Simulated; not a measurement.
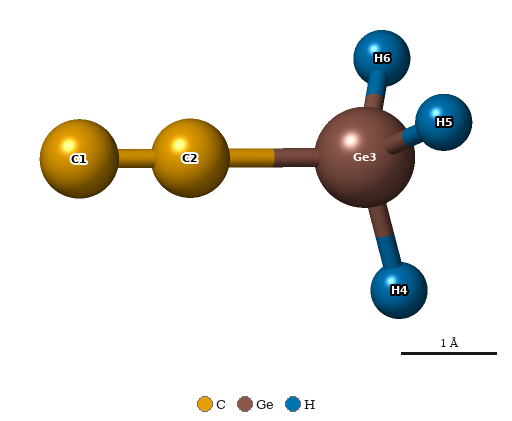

**Figure 1.** The structure as given in the input (ball-and-stick view, seen at a tilt; atoms are numbered from 1 in the order of the input). Sticks mark near contacts.

**Run report: C2H3Ge, geometry relaxation**

System: C2H3Ge, multiplicity 2.
Method: B3LYP/def2-SVP, UKS.

The geometry comes from this level: PBE0-D4/def2-TZVP. Figures and captions count atoms from 1; the log counts them from 0 in places.

Input:
```yaml
crystal:
  periodic: [false, false, false]
  atoms:
    - {symbol: C, position_ang: [1.063000, -1.993700, 1.127200]}
    - {symbol: C, position_ang: [0.554800, -1.039400, 0.581600]}
    - {symbol: Ge, position_ang: [-0.244200, 0.461100, -0.277700]}
    - {symbol: H, position_ang: [-1.482100, -0.028100, -1.035900]}
    - {symbol: H, position_ang: [0.783700, 1.059700, -1.242900]}
    - {symbol: H, position_ang: [-0.633000, 1.476400, 0.801400]}
basis:
  gaussian:
    orbitals: def2-SVP
magnetization:
  spin_polarized: true
  initial_magnetization: 1
hamiltonian:
  xc: {name: B3LYP}
relax: {}
```

Machine: 1 thread of Intel Xeon (Granite Rapids), 32 GiB of memory available, shared host.

Run as:
```bash
dft run job.yaml --threads 1 --pin off --max-ram 3480MiB --events-out events.jsonl --progress --plain --runs-dir runs
```

Output:
```
The last accepted step is kept in runs//last_step.txt (removed where the run ends without a failure and the disk answers)
Functional definition: B3LYP
  name "B3LYP"
  parameter a0 = 0.2
  parameter ax = 0.72
  parameter ac = 0.81
  exchange = (1 - a0 - ax)*slater_x + ax*b88_x + a0*exact_x
  correlation = (1 - ac)*vwn_rpa_c + ac*lyp_c
839 factors; integrals over basis functions are off by at most 2.2e-4 eV
mean field evaluation 1: about -58624.4741 eV, gradient 2.8e1 eV
mean field evaluation 2: about -58621.1485 eV, gradient 3.8e1 eV
mean field evaluation 4: about -58628.2031 eV, gradient 1.7e0 eV
mean field evaluation 8: about -58628.2405 eV, gradient 1.3e-1 eV
mean field evaluation 16: about -58628.2414 eV, gradient 1.7e-4 eV
mean field -58628.24136579 eV, -2154.5481305435 hartree, gradient 1.6e-5 eV, S^2 0.773745; 2 other end points of the search recorded, 0 dependent functions left out
the calculation of the forces begins
reference -58628.24158808 eV, -2154.5481387126 hartree; 24, 23 occupied and 51, 52 virtual orbitals, 839 factors
relax step   1: F+E_penalty+E_count = -58628.24136579 eV  Δ(F+E_penalty+E_count) = +0.000e0 eV  max|allowed force component| = 9.836e-1 eV/Å  Δτ_max = 0.0000 Å  (61 SCF iters, accepted)
these checks for a lower state are left out or cut short: starts, cluster_reference, orbital_swaps, neighbouring_geometries, increment
839 factors; integrals over basis functions are off by at most 2.2e-4 eV
mean field evaluation 32: about -58628.2320 eV, gradient 1.1e0 eV
mean field -58628.25123932 eV, -2154.5484933891 hartree, gradient 1.8e-5 eV, S^2 0.775470; 0 other end points of the search recorded, 0 dependent functions left out
the calculation of the forces begins
reference -58628.25146208 eV, -2154.5485015754 hartree; 24, 23 occupied and 51, 52 virtual orbitals, 839 factors
relax step   2: F+E_penalty+E_count = -58628.25123932 eV  Δ(F+E_penalty+E_count) = -9.874e-3 eV  max|allowed force component| = 6.040e-2 eV/Å  Δτ_max = 0.0219 Å  (45 SCF iters, accepted)
these checks for a lower state are left out or cut short: starts, cluster_reference, orbital_swaps, neighbouring_geometries, increment
839 factors; integrals over basis functions are off by at most 2.3e-4 eV
mean field -58628.25144605 eV, -2154.5485009862 hartree, gradient 4.2e-6 eV, S^2 0.775474; 0 other end points of the search recorded, 0 dependent functions left out
the calculation of the forces begins
reference -58628.25166878 eV, -2154.5485091713 hartree; 24, 23 occupied and 51, 52 virtual orbitals, 839 factors
relax step   3: F+E_penalty+E_count = -58628.25144605 eV  Δ(F+E_penalty+E_count) = -2.067e-4 eV  max|allowed force component| = 2.562e-2 eV/Å  Δτ_max = 0.0034 Å  (34 SCF iters, accepted)
these checks for a lower state are left out or cut short: starts, cluster_reference, orbital_swaps, neighbouring_geometries, increment
839 factors; integrals over basis functions are off by at most 2.3e-4 eV
mean field -58628.25145903 eV, -2154.5485014633 hartree, gradient 2.4e-5 eV, S^2 0.775448; 0 other end points of the search recorded, 0 dependent functions left out
the calculation of the forces begins
reference -58628.25168176 eV, -2154.5485096485 hartree; 24, 23 occupied and 51, 52 virtual orbitals, 839 factors
relax step   4: F+E_penalty+E_count = -58628.25145903 eV  Δ(F+E_penalty+E_count) = -1.298e-5 eV  max|allowed force component| = 5.166e-3 eV/Å  Δτ_max = 0.0009 Å  (28 SCF iters, accepted)
839 factors; integrals over basis functions are off by at most 2.3e-4 eV
mean field evaluation 64: about -58628.2515 eV, gradient 1.2e-2 eV
```

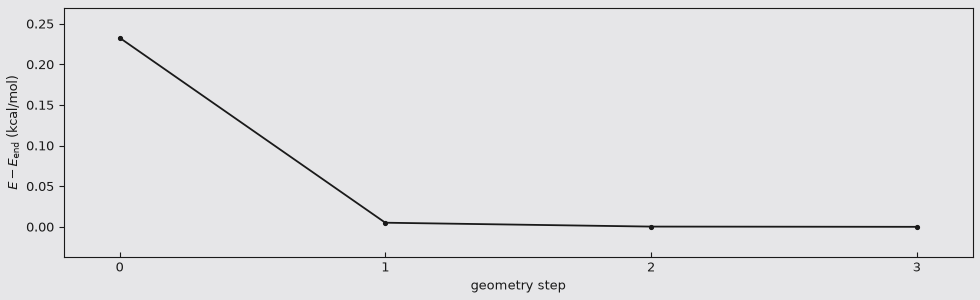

**Figure 2.** Progress of the relaxation, step by step (the first geometry is step 0 here and step 1 in the log).

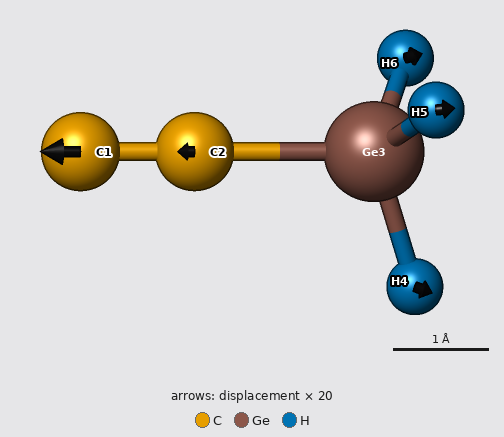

**Figure 3.** The starting structure with the displacements as black arrows, magnified 20 times (ball-and-stick view, seen at a tilt). The two geometries are laid on each other by the best rigid fit. The atom that moves furthest after the best rigid fit is C1 (0.022 Å). By element the largest moves are C 0.022 Å, H 0.011 Å, Ge 0.002 Å. Among the contacts that change: C1–C2 1.211 → 1.223 Å, C2–Ge3 1.905 → 1.916 Å, Ge3–H4 1.532 → 1.538 Å. After 3 geometry steps the energy has fallen by 0.23 kcal/mol. The largest force component goes from 0.98 to 0.0052 eV/Å. (Atoms are counted from 1 in the order of the input.)

```
mean field -58628.25145903 eV, -2154.5485014633 hartree, gradient 2.4e-5 eV, S^2 0.775448; 3 other end points of the search recorded, 0 dependent functions left out
the calculation of the forces begins
reference -58628.25168176 eV, -2154.5485096485 hartree; 24, 23 occupied and 51, 52 virtual orbitals, 839 factors
Total energy: -58628.25168176 eV, -2154.5485096485 hartree
Atom 0 at     1.072117    -2.010881     1.137162 Å, force     0.001366    -0.002586     0.001655 eV/Å
Atom 1 at     0.558766    -1.046862     0.585825 Å, force    -0.002734     0.005166    -0.003237 eV/Å
Atom 2 at    -0.245013     0.462670    -0.278674 Å, force     0.000539    -0.001025     0.000696 eV/Å
Atom 3 at    -1.488761    -0.022527    -1.041639 Å, force     0.000551    -0.000287     0.000438 eV/Å
Atom 4 at     0.782609     1.068036    -1.249224 Å, force    -0.000052    -0.000573     0.000492 eV/Å
Atom 5 at    -0.637518     1.485563     0.800251 Å, force     0.000330    -0.000695    -0.000045 eV/Å
Dipole moment:    -0.099912     0.187624    -0.107370 e Å
```

Trajectory as extended XYZ (Å, eV, eV/Å), 4 frames, from step=1 to step=4:
```
6
Properties=species:S:1:pos:R:3:forces:R:3 step=1 energy=-58628.24137
C     1.0630   -1.9937    1.1272    0.5238  -0.9836   0.5627
C     0.5548   -1.0394    0.5816   -0.4246   0.7971  -0.4559
Ge   -0.2442    0.4611   -0.2777   -0.0308   0.0576  -0.0338
H    -1.4821   -0.0281   -1.0359   -0.0860  -0.0098  -0.0575
H     0.7837    1.0597   -1.2429    0.0522   0.0567  -0.0705
H    -0.6330    1.4764    0.8014   -0.0345   0.0820   0.0549
6
Properties=species:S:1:pos:R:3:forces:R:3 step=2 energy=-58628.25124
C     1.0721   -2.0109    1.1371    0.0044  -0.0084   0.0050
C     0.5588   -1.0470    0.5859    0.0186  -0.0349   0.0197
Ge   -0.2434    0.4597   -0.2770   -0.0322   0.0604  -0.0347
H    -1.4875   -0.0200   -1.0413   -0.0099  -0.0165  -0.0035
H     0.7800    1.0687   -1.2485    0.0184  -0.0030  -0.0061
H    -0.6378    1.4855    0.7975    0.0007   0.0023   0.0196
6
Properties=species:S:1:pos:R:3:forces:R:3 step=3 energy=-58628.25145
C     1.0718   -2.0103    1.1368   -0.0047   0.0087  -0.0048
C     0.5584   -1.0461    0.5854    0.0137  -0.0256   0.0144
Ge   -0.2449    0.4624   -0.2785   -0.0093   0.0174  -0.0099
H    -1.4887   -0.0230   -1.0415    0.0022   0.0016   0.0012
H     0.7829    1.0677   -1.2491   -0.0024  -0.0006   0.0016
H    -0.6374    1.4853    0.8006    0.0005  -0.0015  -0.0025
6
Properties=species:S:1:pos:R:3:forces:R:3 step=4 energy=-58628.25146
C     1.0721   -2.0109    1.1372    0.0014  -0.0026   0.0017
C     0.5588   -1.0469    0.5858   -0.0027   0.0052  -0.0032
Ge   -0.2450    0.4627   -0.2787    0.0005  -0.0010   0.0007
H    -1.4888   -0.0225   -1.0416    0.0006  -0.0003   0.0004
H     0.7826    1.0680   -1.2492   -0.0001  -0.0006   0.0005
H    -0.6375    1.4856    0.8003    0.0003  -0.0007   0.0000
```

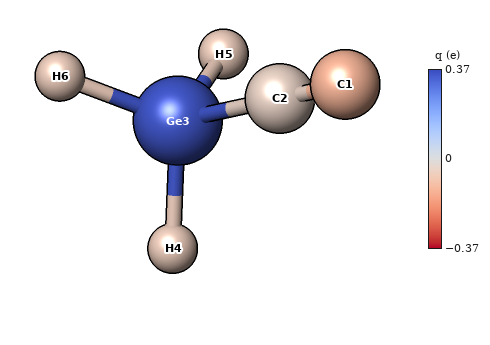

**Figure 4.** Mulliken charges, as the colour of each atom (ball-and-stick view, seen at a tilt; atoms are numbered from 1 in the order of the input). By element: C −0.13 to −0.04, Ge +0.35 and H −0.06 e.

Summary:

| quantity | value |
| --- | --- |
| outcome | converged |
| total energy | −2154.548510 hartree |
| basis functions | 75 |
| largest force | 0.007 eV/Å |
| ⟨S²⟩ | 0.775 |
| SCF solution under orbital rotations | stable |
| dipole moment | 1.14 D |
| wall time | 14 s |
| peak memory | 0.21 GiB |
